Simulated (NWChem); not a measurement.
Property calculation of C$_{3}$H$_{7}$O (part 1 of 2)

- system: C$_{3}$H$_{7}$O, multiplicity 2, SMILES C[C](C)O
- method: M11/pc-0, UKS, SMD solvent water (NWChem 7.3.0)

The run did not end well. The geometry comes from this level: GFN2-xTB.

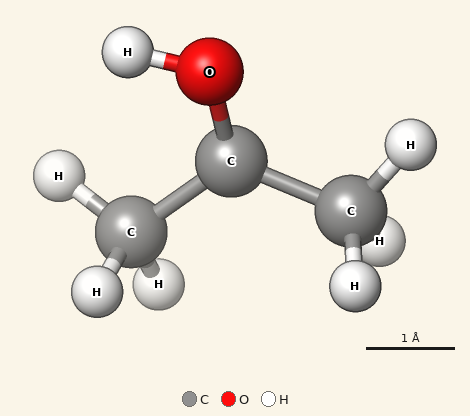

The structure as given in the input (ball-and-stick view, seen at a tilt). Bond lengths as drawn: C–C 1.49 Å, C–H 1.09 to 1.10 Å, C–O 1.38 Å and H–O 0.96 Å.

Input:
```
start calc
title "C3H7O"
memory total 2200 mb
charge 0

geometry noautoz
C    -0.512240    0.840840   -0.814540
C    -0.222720   -0.319520    0.070520
C     0.776370   -0.221980    1.166150
O    -0.412620   -1.597650   -0.425390
H    -1.476560    0.723930   -1.312630
H    -0.535700    1.755520   -0.226960
H     0.249630    0.969330   -1.597200
H     0.506210    0.573110    1.860260
H     1.782700   -0.002090    0.787360
H     0.816500   -1.167200    1.700450
H    -0.971570   -1.554280   -1.208020
end

basis spherical bse
* library pc-0
end

basis "cd basis" spherical
* library "weigend coulomb fitting"
end

cosmo
do_cosmo_smd true
solvent water
end

dft
xc m11
mult 2
grid coarse
convergence energy 1e-09 damp 50 ncydp 15 nolevelshifting
maxiter 60
print low
end

property
dipole
esp
octupole
efield
end

task dft property
```

Command:
```bash
nwchem calc.nw > calc.out
```

The program's output:
```
Northwest Computational Chemistry Package (NWChem) 7.3.0
             --------------------------------------------------------

           Job information
           ---------------

    nwchem branch   = 7.3.0
    use scalapack   = T
    input           = calc.nw
    prefix          = calc.
    data base       = ./calc.db
    status          = startup
    nproc           =        1

           Memory information
           ------------------

    heap     =     72089596 doubles =      550.0 Mbytes
    stack    =     72089601 doubles =      550.0 Mbytes
    global   =    144179200 doubles =     1100.0 Mbytes (distinct from heap & stack)
    total    =    288358397 doubles =     2200.0 Mbytes
    verify   = yes
    hardfail = no

           Directory information
           ---------------------

  0 permanent = .
  0 scratch   = .

                                NWChem Input Module
                                -------------------

                                       C3H7O
                                       -----

 Scaling coordinates for geometry "geometry" by  1.889725989
 (inverse scale =  0.529177249)

 C1  symmetry detected

                             Geometry "geometry" -> ""
                             -------------------------

 Output coordinates in angstroms (scale by  1.889725989 to convert to a.u.)

  No.       Tag          Charge          X              Y              Z
 ---- ---------------- ---------- -------------- -------------- --------------
    1 C                    6.0000     0.73366883    -1.24699238     0.02592745
    2 C                    6.0000    -0.03368148     0.01258298    -0.16960211
    3 C                    6.0000     0.60358018     1.34073087     0.02538691
    4 O                    8.0000    -1.40316694    -0.00541569     0.02987380
    5 H                    1.0000     0.24811388    -2.08494035    -0.47781279
    6 H                    1.0000     1.73629718    -1.13428550    -0.37962610
    7 H                    1.0000     0.83403438    -1.51417116     1.08802655
    8 H                    1.0000     1.46164680     1.45392511    -0.63631692
    9 H                    1.0000     0.95922727     1.47970233     1.05433571
   10 H                    1.0000    -0.12103716     2.12142213    -0.18903936
   11 H                    1.0000    -1.71435199    -0.91625584     0.01116901

      Atomic Mass
      -----------

      C                 12.000000
      O                 15.994910
      H                  1.007825

 Effective nuclear repulsion energy (a.u.)     125.8686671977

            Nuclear Dipole moment (a.u.)
            ----------------------------
        X                 Y               Z
 ---------------- ---------------- ----------------
    -0.0000000000    -0.0000000000    -0.0000000000

            XYZ format geometry
            -------------------
    11
 geometry
 C                     0.73366883    -1.24699238     0.02592745
 C                    -0.03368148     0.01258298    -0.16960211
 C                     0.60358018     1.34073087     0.02538691
 O                    -1.40316694    -0.00541569     0.02987380
 H                     0.24811388    -2.08494035    -0.47781279
 H                     1.73629718    -1.13428550    -0.37962610
 H                     0.83403438    -1.51417116     1.08802655
 H                     1.46164680     1.45392511    -0.63631692
 H                     0.95922727     1.47970233     1.05433571
 H                    -0.12103716     2.12142213    -0.18903936
 H                    -1.71435199    -0.91625584     0.01116901

 ==============================================================================
                                internuclear distances
 ------------------------------------------------------------------------------
       center one      |      center two      | atomic units |  angstroms
 ------------------------------------------------------------------------------
    2 C                |   1 C                |     2.81156  |     1.48781
    3 C                |   2 C                |     2.80807  |     1.48597
    4 O                |   2 C                |     2.61548  |     1.38405
    5 H                |   1 C                |     2.06290  |     1.09164
    6 H                |   1 C                |     2.05489  |     1.08740
    7 H                |   1 C                |     2.07828  |     1.09978
    8 H                |   3 C                |     2.05880  |     1.08947
    9 H                |   3 C                |     2.07400  |     1.09751
   10 H                |   3 C                |     2.05323  |     1.08652
   11 H                |   4 O                |     1.81926  |     0.96271
 ------------------------------------------------------------------------------
                         number of included internuclear distances:         10
 ==============================================================================

 ==============================================================================
                                 internuclear angles
 ------------------------------------------------------------------------------
        center 1       |       center 2       |       center 3       |  degrees
 ------------------------------------------------------------------------------
    2 C                |   1 C                |   5 H                |   111.09
    2 C                |   1 C                |   6 H                |   109.80
    2 C                |   1 C                |   7 H                |   112.31
    5 H                |   1 C                |   6 H                |   108.52
    5 H                |   1 C                |   7 H                |   107.44
    6 H                |   1 C                |   7 H                |   107.53
    1 C                |   2 C                |   3 C                |   121.22
    1 C                |   2 C                |   4 O                |   118.71
    3 C                |   2 C                |   4 O                |   114.65
    2 C                |   3 C                |   8 H                |   110.54
    2 C                |   3 C                |   9 H                |   112.03
    2 C                |   3 C                |  10 H                |   109.29
    8 H                |   3 C                |   9 H                |   107.52
    8 H                |   3 C                |  10 H                |   109.31
    9 H                |   3 C                |  10 H                |   108.07
    2 C                |   4 O                |  11 H                |   109.23
 ------------------------------------------------------------------------------
                            number of included internuclear angles:         16
 ==============================================================================

 Summary of "ao basis" -> "" (spherical)
 ------------------------------------------------------------------------------
       Tag                 Description            Shells   Functions and Types
 ---------------- ------------------------------  ------  ---------------------
 *                            pc-0                    on all atoms

 Summary of "cd basis" -> "" (spherical)
 ------------------------------------------------------------------------------
       Tag                 Description            Shells   Functions and Types
 ---------------- ------------------------------  ------  ---------------------
 *                  weigend coulomb fitting           on all atoms

                              NWChem Property Module
                              ----------------------

                                       C3H7O

  itol2e modified to match energy
  convergence criterion.

                                 NWChem DFT Module
                                 -----------------

                                       C3H7O

                      Basis "ao basis" -> "ao basis" (spherical)
                      -----
  [basis functions not shown]

 Summary of "ao basis" -> "ao basis" (spherical)
 ------------------------------------------------------------------------------
       Tag                 Description            Shells   Functions and Types
 ---------------- ------------------------------  ------  ---------------------
 C                            pc-0                   5        9   3s2p
 O                            pc-0                   5        9   3s2p
 H                            pc-0                   2        2   2s

                      Basis "cd basis" -> "cd basis" (spherical)
                      -----
  [basis functions not shown]

 Summary of "cd basis" -> "cd basis" (spherical)
 ------------------------------------------------------------------------------
       Tag                 Description            Shells   Functions and Types
 ---------------- ------------------------------  ------  ---------------------
 C                  weigend coulomb fitting         15       49   6s4p3d1f1g
 O                  weigend coulomb fitting         15       49   6s4p3d1f1g
 H                  weigend coulomb fitting          5       11   3s1p1d

  int_init: cando_txs set to always be  F

 in cosmo_initialize ...
 calling solv_data for solv:h2o

 solvent parameters
 solvname_short: h2o
 solvname_long:  water
 dielec:       78.4000
 dielecinf:     1.7769
 aqueous SMD model solvent descriptors
 dielec:       78.4000
 sola:          0.8200
```

Timing: the NWChem run behind this (11 atoms in its input) lasted 50 s of wall time on one thread of AMD EPYC 9R45 (Zen 5). The host was shared with other jobs.
